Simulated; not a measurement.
Geometry relaxation of Bi

Bi (Fm-3m, 1 atom in the cell), computed with DFT, PBE, PAW with the program's default frozen-core files, scalar-relativistic, no spin polarisation.

The structure was built on a prototype by a generator; it need not be a known phase. It belongs to a series of runs on one base structure; here: cell relaxed at zero pressure.

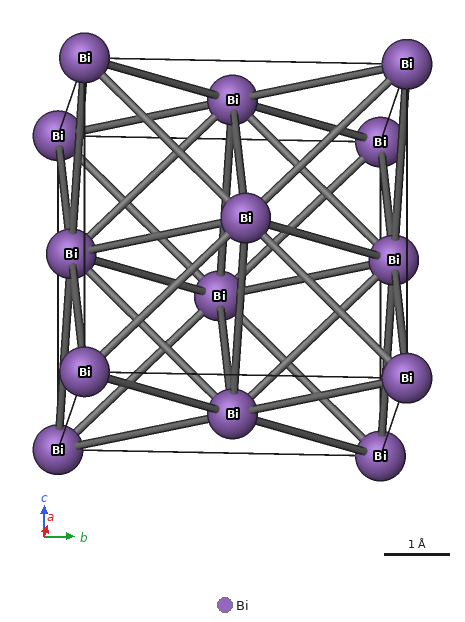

Figure 1. The structure as given in the input (ball-and-stick view of the cell 4 times as large as that of the calculation, set on its symmetry axes, seen at an oblique angle). An atom can appear more than once, as a periodic image. Near neighbours in the periodic cell (some may lie outside the picture): Bi has 12 Bi at 3.56 Å.

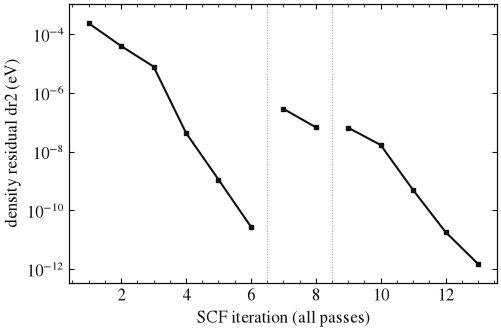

Figure 2. Convergence of the self-consistent field: density residual dr2 against the SCF iteration. The dotted lines part the SCF passes of the relaxation: geometry steps, rejected trials and re-solves on a re-selected basis. The passes take 6, 2 and 5 iterations.

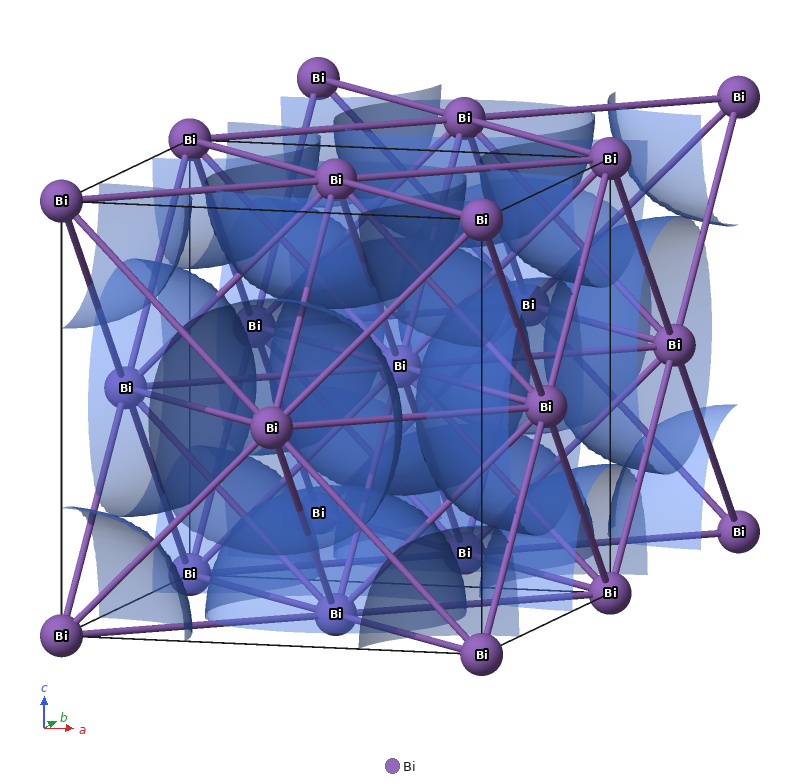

Figure 3. Isosurface of the valence charge density (pseudo) at 0.15 e/Å³ (blue), seen slightly off an axis. Sticks mark near contacts. The outline is the cell set on symmetry axes. At this value the density breaks into separate islands; it holds about 90 % of the electrons treated as valence (semicore included). It is pinched off along the Bi–Bi (3.56 Å) contacts. On the grid the lowest density along these lines, outside the cores, is 0.12 e/Å³ (Bi–Bi, 3.56 Å). The fields are those of the smooth PAW valence density.

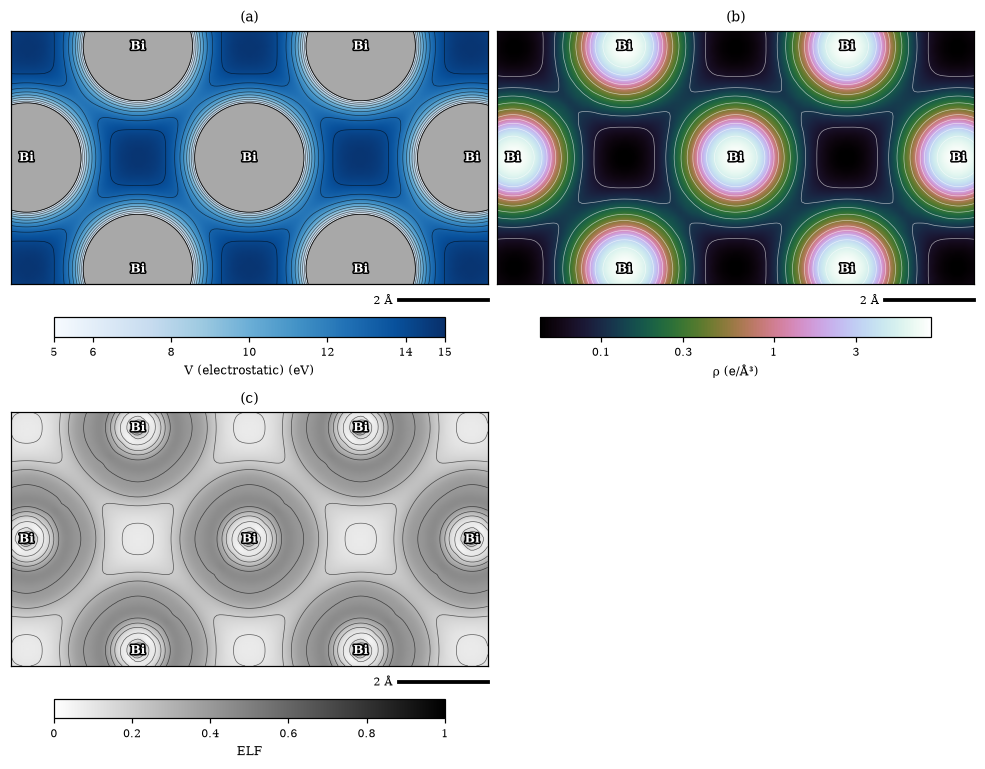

Figure 4. (a) electrostatic potential energy of an electron; (b) valence pseudo-density; (c) electron localisation function on the (100) plane of the conventional cell. Grey discs, where drawn, cover atomic cores. Bi–Bi (3.56 Å): ρ at the midpoint is about 0.13 e/Å³; the ELF is about 0.25 at the midpoint (no shared electron pair). Away from the nuclei the density in this plane falls to 0.04 e/Å³ at its lowest. The strong features right at Bi lie inside the PAW spheres (semicore, d or f shells) and say nothing about bonding. Outside the cores the potential energy rises away from the atoms and is highest about 2.5 Å from the nearest atoms; outside the discs it spans about 9 eV, and its zero is arbitrary.

The input and output of the run follow.

Input file
```yaml
crystal:
  lattice:
    - [0.0, 2.5198420998, 2.5198420998]
    - [2.5198420998, 0.0, 2.5198420998]
    - [2.5198420998, 2.5198420998, 0.0]
  atoms:
    - { symbol: Bi, position: [0.0, 0.0, 0.0] }
kpoints:
  mp_grid: { grid: [14, 14, 14] }
scf:
  occupations: { method: fermi_dirac, width: 0.08 }
hamiltonian:
  xc: pbe
  pseudopotentials: { kind: paw }
output:
  forces: true
  stress: true
  write_density: true
  write_potential: true
  elf: true
  volumetric_format: npy
relax:
  f_tol: 0.005
  max_steps: 40
  cell: {}
```

Run as:
```bash
dft run input.yaml --threads 1 --pin off --max-ram 3584MiB --backend cpu --events-out ev --progress --plain --runs-dir out
```

The program's output
```
Engine: dft, x86_64-unknown-linux-gnu
Pseudopotentials: kind: paw
Pseudopotential: Bi, paw, valence charge 15, recommended cutoff 420 eV (normal), Bi.paw
Functional definition: PBE
  parameter kappa = 0.804
  parameter beta = 0.06672455060314922
  exchange = pbe_x(kappa = kappa, mu = beta*pi^2/3)
  correlation = pbe_c(beta = beta)
Crystal: 1 atoms, lattice volume = 32.000 Å³
Basis set: ecut = 420 eV, 609 PW (Γ), exchange–correlation on 48×48×48 points (8 copies of the dense FFT grid, shifted against one another)
Bands: 12, of which v1, the nominal top of the filled ones, is band 8 counted from 1 (7 counted from 0)
Symmetry: 48 space group operations
Space group: Fm-3m (ITA 225), of the structure as read, at distance tolerance 3.2e-5 Å
k-points: 104 of 2744
Non-local potential: Bi, projectors of the file, l = 0: 2, l = 1: 2, l = 2: 2, l = 3: 2
PAW form: soft (Blöchl's): semilocal exchange-correlation on the pseudo side does not see the compensation charge
PAW one-centre angular grid: Bi, 590 points (default); XC on 64 Gauss nodes
Initial density: superposition of atomic densities (neutral atoms: chi_scale 0, normalization atom), corrected by the library's trained network
Initial wavefunctions: pseudopotential atomic-orbital guess
Functional: x = pbe(κ = 0.804, μ = 0.2195149727645171), c = pbe(β = 0.06672455060314922)
SCF iter   1: F=—  HF=-12396.370268 eV  |F-HF|=—  |Δ(HF+E_count)|=         —  Δρ=1.01e-3  dr2=2.38e-4  ethr=1.77e-3  ⟨swp⟩=5.2  Hψ=7135  notcnv=0
preconditioner: auto → none  [metal: Δε(μ)=0.077 eV  Ē_g=24.091 eV  σ=0.080 eV  W_gap=0.23  n_scr=8 (ndim 8)  ℏωp=25.4 eV  f_vac=0.000  D(μ)=0.89/eV (n_scr^D=8)  sad-step TF]
SCF iter   2: F=—  HF=-12396.369765 eV  |F-HF|=—  |Δ(HF+E_count)|=   5.04e-4  Δρ=4.92e-4  dr2=3.99e-5  ethr=1.59e-6  ⟨swp⟩=2.4  Hψ=2906  notcnv=0
SCF iter   3: F=—  HF=-12396.369812 eV  |F-HF|=—  |Δ(HF+E_count)|=   4.72e-5  Δρ=2.07e-4  dr2=7.96e-6  ethr=2.66e-7  ⟨swp⟩=1.9  Hψ=1363  notcnv=0
iter 4 did not close the SCF: its close was put off for the readings that it lacked (scf_convergence_deferred on its scf_iter line)
SCF iter   4: F=-12396.369824 eV  HF=-12396.369824 eV  |F-HF|=2.40e-8  |Δ(HF+E_count)|=   1.18e-5  Δρ=1.70e-5  dr2=4.38e-8  ethr=5.30e-8  ⟨swp⟩=2.1  Hψ=1462  notcnv=0
iter 5 did not close the SCF: its close was put off for the readings that it lacked (scf_convergence_deferred on its scf_iter line)
SCF iter   5: F=-12396.369824 eV  HF=-12396.369824 eV  |F-HF|=9.91e-10  |Δ(HF+E_count)|=   7.70e-9  Δρ=2.56e-6  dr2=1.13e-9  ethr=2.92e-10  ⟨swp⟩=2.1  Hψ=1994  notcnv=0
SCF iter   6: F=-12396.369824 eV  HF=-12396.369824 eV  |F-HF|=2.91e-11  |Δ(HF+E_count)|=  7.13e-10  Δρ=3.48e-7  dr2=2.79e-11  ethr=7.52e-12  ⟨swp⟩=5.6  Hψ=6453  notcnv=0
SCF 1 converged in 6 iterations: F = -12396.369824 eV  dr2 = 2.79e-11
  greatest PAW one-centre occupation: 0.988 electrons in one spin orbital (limit 2), on the Bi atom at site 0 (counted from 0), in its partial waves of l = 2
relax step   1: F+E_penalty+E_count = -12396.36982378 eV  Δ(F+E_penalty+E_count) = +0.000e0 eV  max|allowed force component| = 0.000e0 eV/Å  Δτ_max = 0.0000 Å  P = -0.191 GPa  Ω = 32.000 Å³  (6 SCF iters, dr2 threshold 1.00e-7 eV, accepted)
Crystal: 1 atoms, lattice volume = 31.859 Å³
Initial density: handed on by an earlier stage of this run
Initial wavefunctions: those handed on with the density
iter 1 solved again at ethr=1.09e-8 eV; its pass at ethr=3.10e-3 eV (dr2=1.64e-6 eV) is discarded
SCF iter   1: F=—  HF=-12396.369927 eV  |F-HF|=—  |Δ(HF+E_count)|=         —  Δρ=3.32e-5  dr2=2.90e-7  ethr=1.09e-8  ⟨swp⟩=3.8  Hψ=11016  notcnv=0
preconditioner: auto → none  [metal: Δε(μ)=0.083 eV  Ē_g=24.099 eV  σ=0.080 eV  W_gap=0.25  n_scr=8 (ndim 8)  ℏωp=25.5 eV  f_vac=0.000  D(μ)=0.89/eV (n_scr^D=8)]
SCF iter   2: F=-12396.369923 eV  HF=-12396.369923 eV  |F-HF|=1.09e-8  |Δ(HF+E_count)|=   3.65e-6  Δρ=1.65e-5  dr2=6.83e-8  ethr=6.07e-10  ⟨swp⟩=7.2  Hψ=7117  notcnv=0
SCF 2 converged in 2 iterations: F = -12396.369923 eV  dr2 = 6.83e-8
relax step   2: F+E_penalty+E_count = -12396.36992345 eV  Δ(F+E_penalty+E_count) = -9.967e-5 eV  max|allowed force component| = 0.000e0 eV/Å  Δτ_max = 0.0000 Å  P = +0.031 GPa  Ω = 31.859 Å³  energy of the carried Pulay correction = +2.877e-5 eV  (2 SCF iters, dr2 threshold 9.11e-8 eV, accepted)
Initial wavefunctions: pseudopotential atomic-orbital guess (no wavefunctions were taken with the density)
iter 1 solved again at ethr=1.14e-7 eV; its pass at ethr=3.10e-3 eV (dr2=1.71e-5 eV) is discarded
SCF iter   1: F=—  HF=-12396.369898 eV  |F-HF|=—  |Δ(HF+E_count)|=         —  Δρ=1.73e-5  dr2=6.56e-8  ethr=1.14e-7  ⟨swp⟩=3.2  Hψ=10698  notcnv=0
SCF iter   2: F=—  HF=-12396.369895 eV  |F-HF|=—  |Δ(HF+E_count)|=   2.95e-6  Δρ=9.07e-6  dr2=1.70e-8  ethr=4.37e-10  ⟨swp⟩=2.0  Hψ=1570  notcnv=0
SCF iter   3: F=—  HF=-12396.369895 eV  |F-HF|=—  |Δ(HF+E_count)|=  6.17e-10  Δρ=1.46e-6  dr2=4.95e-10  ethr=1.13e-10  ⟨swp⟩=2.5  Hψ=1784  notcnv=0
SCF iter   4: F=—  HF=-12396.369895 eV  |F-HF|=—  |Δ(HF+E_count)|=  3.22e-10  Δρ=4.04e-7  dr2=1.84e-11  ethr=3.30e-12  ⟨swp⟩=2.0  Hψ=1911  notcnv=0
SCF iter   5: F=-12396.369895 eV  HF=-12396.369895 eV  |F-HF|=3.64e-12  |Δ(HF+E_count)|=  1.09e-11  Δρ=7.90e-8  dr2=1.51e-12  ethr=1.00e-12  ⟨swp⟩=7.4  Hψ=6600  notcnv=0
SCF 3 converged in 5 iterations: F = -12396.369895 eV  dr2 = 1.51e-12
relax step   3: F+E_penalty+E_count = -12396.36989474 eV  Δ(F+E_penalty+E_count) = +2.871e-5 eV  max|allowed force component| = 0.000e0 eV/Å  Δτ_max = 0.0000 Å  P = +0.032 GPa  Ω = 31.859 Å³  stress off target by 3.16e-2 GPa  SCF on the basis re-selected at this cell (its energy is not comparable with the rows above)  (5 SCF iters)
basis re-selected at this cell: Δ(F+E_penalty+E_count) = +2.871e-5 eV, ΔP = +0.000 GPa vs the last step (what re-selecting the basis moved, of the pressure what is left beyond the Pulay correction that the steps carried, after the strain that the cell walked since its last selection, with what the two solves' SCF thresholds leave and, on support functions, any second-order correction that the steps lacked; it is no measure of the basis error at this ecutwfc). This SCF's stress stands 3.16e-2 GPa from its target on what of the cell is left free (relax.cell.stress_tol is 5.00e-2 GPa) and its largest allowed force component is 0.00e0 eV/Å (relax.f_tol is 5.00e-3 eV/Å): within both
SCF converged after 5 iterations
Free energy (F): -12396.369895 eV
Harris-Foulkes:  -12396.369895 eV  (|F-HF|=3.64e-12)
Internal energy: -12396.351383 eV  (E = F + TS)
E sigma→0 (E₀):  -12396.360639 eV
Entropy (-TS):   -0.018512 eV (-18.512 meV/atom)
Fermi energy:    11.496710 eV
--- Per-component energies (eV) ---
  E_band       = -87.333581
  E_kinetic    = 301.675153
  E_local      = -1416.738909  (includes V_loc(G=0)·N_el)
  E_nonlocal   = 559.976823
  E_hartree    = 448.926799
  E_xc         = -151.331574
  E_vxc        = -144.259417  (∫ρ·V_xc dr)
  E_paw        = -10662.918956  (= ΣΔE_a)
  E_vpaw       = -285.840450  (= ΣTr[D̂ρ^β])
  E_aug_tail   = -0.000428  (compensation charges beyond the density's cutoff)
  E_ewald      = -1475.940292
  E_smearing   = -0.018512  (= −TS)
  E_closure    = -0.000000  (closes the sum)
  Σ components = -12396.369895   (vs F -12396.369895, Δ=0.00e0)
--- Forces (eV/Å), atoms counted from 1 ---
  atom   1  Bi    -0.00000000    -0.00000000    -0.00000000
  max |Σ_I F_I| component: 1.48e-31 eV/Å
--- Stress (GPa, compression-positive) ---
        0.031596       0.000000       0.000000
        0.000000       0.031596       0.000000
        0.000000       0.000000       0.031596
  P = ⅓ Tr σ = 0.0316 GPa (0.316 kbar)
--- Band table (eV; the first three rows and the last of 104) ---
  k-point 0: bands = ["-11.6326", "-11.6326", "-11.6326", "-11.5681", "-11.5681", "-1.9795", "16.2481", "16.2481", "16.2481", "20.0500", "20.5222", "22.1337"]
  k-point 1: bands = ["-11.6320", "-11.6290", "-11.6290", "-11.5681", "-11.5681", "-1.8939", "15.2195", "16.1464", "16.1464", "20.0022", "20.7817", "22.3158"]
  k-point 2: bands = ["-11.6303", "-11.6207", "-11.6207", "-11.5661", "-11.5661", "-1.6398", "13.3027", "15.8844", "15.8844", "19.4211", "22.0021", "22.6965"]
  k-point 103: bands = ["-11.6187", "-11.6161", "-11.5698", "-11.5376", "-11.4820", "1.8804", "8.3295", "9.2312", "10.4146", "19.7945", "20.9699", "23.0874"]
--- Relaxed structure (2 steps of the walk, 2 accepted, 1 SCFs on fresh bases) ---
  F+E_penalty+E_count = -12396.36989474 eV   max|allowed force component| = 0.000e0 eV/Å   (the final SCF, on the basis selected at the relaxed cell)
  cell:  # Å, volume = 31.8585 Å³
    - [-9.125890926104015e-34, 2.5161226850447234, 2.5161226850447234]
    - [2.5161226850447234, 3.1030019528454e-34, 2.5161226850447234]
    - [2.5161226850447234, 2.5161226850447234, 2.038148813158236e-34]
  atoms:
    - { symbol: Bi, position: [0.0, 0.0, 0.0] }
```

File rho_z.tsv
```
# z_ang	rho[e/angstrom^3]
# format = dft-planar-average/11
# lattice	-0.000000000	2.516122685	2.516122685
# lattice	2.516122685	0.000000000	2.516122685
# lattice	2.516122685	2.516122685	0.000000000
# sites	1
# site	83	0.000000000	0.000000000	0.000000000
0.000000	1.074536e0
0.148264	1.040727e0
0.296528	9.462605e-1
0.444792	8.068222e-1
0.593056	6.425649e-1
0.741320	4.776353e-1
0.889584	3.378215e-1
1.037848	2.412425e-1
1.186112	1.833854e-1
1.334376	1.470031e-1
1.482640	1.238966e-1
1.630903	1.115608e-1
1.779167	1.075887e-1
1.927431	1.115608e-1
2.075695	1.238966e-1
2.223959	1.470031e-1
2.372223	1.833854e-1
2.520487	2.412425e-1
2.668751	3.378215e-1
2.817015	4.776353e-1
2.965279	6.425649e-1
3.113543	8.068222e-1
3.261807	9.462605e-1
3.410071	1.040727e0
```

File v_z.tsv
```
# z_ang	v_es[eV]	v_tot[eV]
# format = dft-planar-average/11
# xc	pbe
# density_cutoff_ev	1680
# datasets	Bi=:simpson_from_first_knot:soft
# lattice	-0.000000000	2.516122685	2.516122685
# lattice	2.516122685	0.000000000	2.516122685
# lattice	2.516122685	2.516122685	0.000000000
# sites	1
# site	83	0.000000000	0.000000000	0.000000000
0.000000	-6.591580e0	-1.894355e1
0.148264	-6.138744e0	-1.840951e1
0.296528	-4.783612e0	-1.682701e1
0.444792	-2.588950e0	-1.427727e1
0.593056	2.466245e-1	-1.096548e1
0.741320	3.348322e0	-7.274928e0
0.889584	6.238963e0	-3.710204e0
1.037848	8.549589e0	-7.248819e-1
1.186112	1.021948e1	1.522611e0
1.334376	1.138771e1	3.135605e0
1.482640	1.216061e1	4.220379e0
1.630903	1.260233e1	4.842874e0
1.779167	1.274572e1	5.044505e0
1.927431	1.260233e1	4.842874e0
2.075695	1.216061e1	4.220379e0
2.223959	1.138771e1	3.135605e0
2.372223	1.021948e1	1.522611e0
2.520487	8.549589e0	-7.248819e-1
2.668751	6.238963e0	-3.710204e0
2.817015	3.348322e0	-7.274928e0
2.965279	2.466245e-1	-1.096548e1
3.113543	-2.588950e0	-1.427727e1
3.261807	-4.783612e0	-1.682701e1
3.410071	-6.138744e0	-1.840951e1
```

Trajectory as extended XYZ (Å, eV, eV/Å), 3 frames, from step=1 to step=3
```
1
Lattice="0.0000 2.5198 2.5198 2.5198 0.0000 2.5198 2.5198 2.5198 0.0000" Properties=species:S:1:pos:R:3:forces:R:3 step=1 energy=-12396.36982 pressure_GPa=-0.19
Bi    0.0000    0.0000    0.0000    0.0000   0.0000   0.0000
1
Lattice="0.0000 2.5161 2.5161 2.5161 0.0000 2.5161 2.5161 2.5161 0.0000" Properties=species:S:1:pos:R:3:forces:R:3 step=2 energy=-12396.36992 pressure_GPa=0.03
Bi    0.0000    0.0000    0.0000    0.0000   0.0000   0.0000
1
Lattice="0.0000 2.5161 2.5161 2.5161 0.0000 2.5161 2.5161 2.5161 0.0000" Properties=species:S:1:pos:R:3:forces:R:3 step=3 energy=-12396.36989 pressure_GPa=0.03
Bi    0.0000    0.0000    0.0000    0.0000   0.0000   0.0000
```

Results in brief

| quantity | value |
| --- | --- |
| outcome | converged |
| space group (tolerance 0.01 Å) | Fm-3m (225) |
| electrons treated | 15 |
| free energy | −12396.3699 eV |
| Fermi energy | 11.497 eV |
| pressure | 0.03 GPa |
| final volume | 31.86 Å³ |
| largest force (length of the vector) at the end | under 0.001 eV/Å |
| final cell | a = 3.558 Å, b = 3.558 Å, c = 3.558 Å, α = 60.00°, β = 60.00°, γ = 60.00° |
| hardware | 1 thread of Intel Xeon (Granite Rapids), 32 GiB of memory available, shared host |
| wall time | 3.2 s |
| peak memory | 0.39 GiB |

Notes

Spin–orbit coupling is left out, which matters for Bi.
